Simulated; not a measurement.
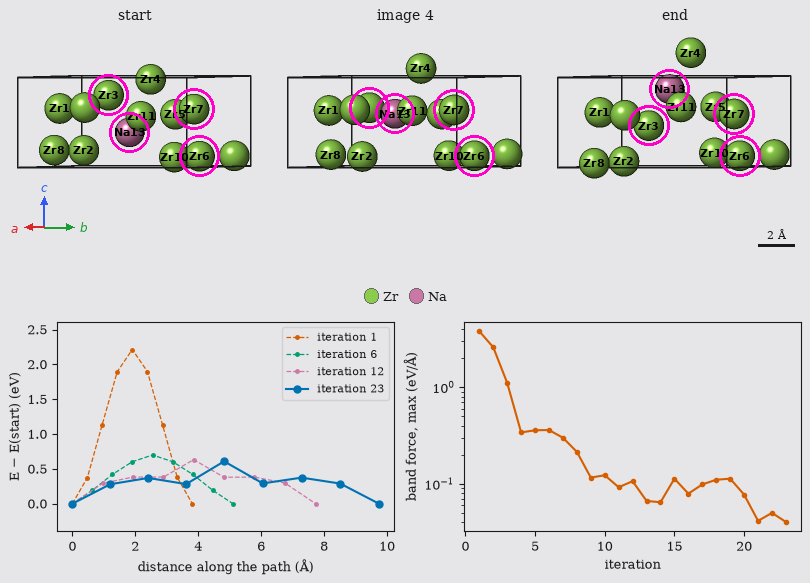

A nudged-elastic-band calculation for Zr with an interstitial Na (13 atoms in the cell). Images are numbered from 0 (start) to 8 (end). The plot follows the band through its iterations. A spheres-only model of the simulation cell (origin moved), seen from a free direction. The atoms that move most are ringed.

Method: DFT PBE-D3(BJ), scalar-relativistic, plane waves, PAW.

The input:
```yaml
crystal:
  lattice:
    - [6.46, 0.0, 0.0]
    - [-4.845, 8.391786, 0.0]
    - [0.0, 0.0, 5.14539]
  atoms:
    - { symbol: Zr, position: [0.02816276, 0.01611985, 0.0222691] }
    - { symbol: Zr, position: [0.194799, 0.22181793, 0.56101506] }
    - { symbol: Zr, position: [-0.05667518, 0.27307007, 0.16839602] }
    - { symbol: Zr, position: [0.23391701, 0.63159395, 0.35173568] }
    - { symbol: Zr, position: [-0.01731555, 0.68306622, -0.04104035] }
    - { symbol: Zr, position: [0.14938288, 0.88867194, 0.4975217] }
    - { symbol: Zr, position: [0.47386735, -0.02101202, 0.027244] }
    - { symbol: Zr, position: [0.62163645, 0.20865409, 0.57253109] }
    - { symbol: Zr, position: [0.50377116, 0.34510361, 0.0433617] }
    - { symbol: Zr, position: [0.67376424, 0.55942371, 0.47679123] }
    - { symbol: Zr, position: [0.55582555, 0.69584814, -0.0523178] }
    - { symbol: Zr, position: [0.70398846, 0.92546297, 0.49281451] }
    - { symbol: Na, position: [0.08887325, 0.45244803, 0.76024677] }
basis:
  ecutwfc: 420.0
kpoints:
  mp_grid: { grid: [4, 3, 4] }
hamiltonian:
  xc: pbe
  dispersion: d3bj
scf:
  occupations: { method: gaussian, width: 0.05 }
  lower_state_search: "off"
neb:
  images: 7
  f_tol: 0.03
  initial_path: idpp
  max_iterations: 23
  final_atoms:
    - { symbol: Zr, position: [0.02889098, 0.01725412, -0.0216178] }
    - { symbol: Zr, position: [0.19623117, 0.22313184, 0.44005167] }
    - { symbol: Zr, position: [-0.05529651, 0.27465991, -0.16856598] }
    - { symbol: Zr, position: [0.23595378, 0.63368518, 0.64788063] }
    - { symbol: Zr, position: [-0.0164216, 0.68411473, 0.04157772] }
    - { symbol: Zr, position: [0.15046714, 0.89007134, 0.50262024] }
    - { symbol: Zr, position: [0.47460055, -0.02033999, -0.02695672] }
    - { symbol: Zr, position: [0.6227018, 0.20925116, 0.42756993] }
    - { symbol: Zr, position: [0.5052716, 0.34596229, -0.04283286] }
    - { symbol: Zr, position: [0.67573013, 0.56045268, 0.52369149] }
    - { symbol: Zr, position: [0.55671993, 0.69649393, 0.05204112] }
    - { symbol: Zr, position: [0.70515721, 0.92626986, 0.50717373] }
    - { symbol: Na, position: [0.08983071, 0.45314467, 1.24023971] }
  order_check: false
```

Run as
```bash
dft run input.yaml --threads 4 --pin off --max-ram 10240MiB --backend cpu --events-out ev --progress --plain --runs-dir out
```

Question: How did the profile develop, and is the result final?

Answer: The result isn't final. The band hadn't converged when the run stopped after 23 iterations. The largest component of the band force went from 3.8 to 0.04 eV/Å. The barrier read from it is provisional, though the highest image hardly moved in the last two iterations. The first iteration put the highest image at 2.21 eV. The two ends have nearly the same energy, and the highest point, image 4, lies 0.61 eV above the start. The profile has 3 maxima (images 2, 4, 6) with a dip at image 3, 5 (+0.28 eV, +0.29 eV), which on an unconverged band is provisional.

Limits of the set-up: the periodic images lie only 5.1 Å apart, so the values are limited by the cell's size.

Cost: the PBE-D3(BJ) path search behind this (13 atoms in its input) lasted 60 min of wall time on 4 threads of Arm Neoverse V1, with a peak memory of 3.5 GiB. The host was shared, and the program was a development build.
